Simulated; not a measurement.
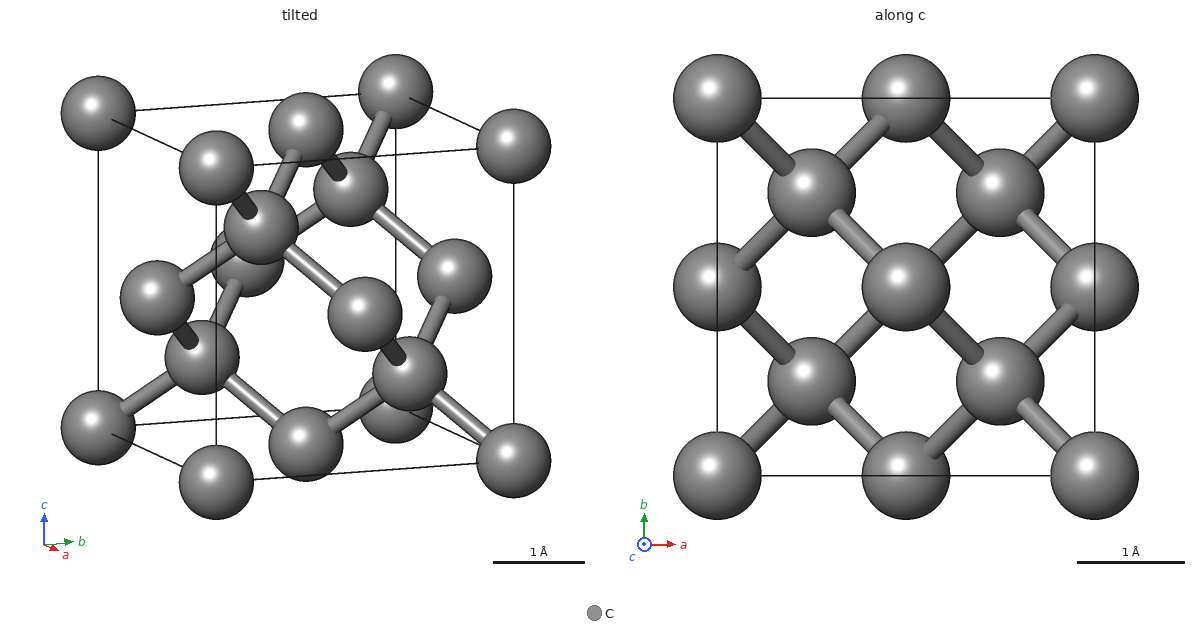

A ball-and-stick rendering, viewed slightly off an axis and along the c axis. The frame is the conventional unit cell; atoms at its boundary are shown with their periodic copies.

C, space group Fd-3m (No. 227), a = 3.55 Å, b = 3.55 Å, c = 3.55 Å, α = 90.00°, β = 90.00°, γ = 90.00°.

Results below were computed with DFT r2SCAN, scalar-relativistic, plane waves, PAW; the settings were plane waves up to 500 eV, k-points about 0.19 Å⁻¹ apart, Gaussian smearing of 0.05 eV, no spin polarisation.

Question: Classify it as metallic or gapped, with the value.

Answer: An insulator at this level, with a gap of 4.39 eV on the k-mesh (the true edges may lie between mesh points, so the gap can be somewhat smaller).

Question: What is the pressure at this volume?

Answer: The computed pressure is 4.0 GPa (compressed: it would expand).

The initial geometry was a structure type filled with this element by a generator (whether the element takes this form wasn't checked). Earlier steps of the study may have refined or changed the cell and positions. The program was used for an electronic-structure calculation on it.

Cost: the r2SCAN single point behind this (2 atoms in its input) took 0.56 s on 4 threads of Arm Neoverse V2, with a peak memory of 0.3 GiB. The command was `dft run input.yaml --threads 4 --pin off --max-ram 9216MiB --backend cpu --events-out ev --progress --plain --runs-dir out`. The host was shared with other jobs. The program was a development build.
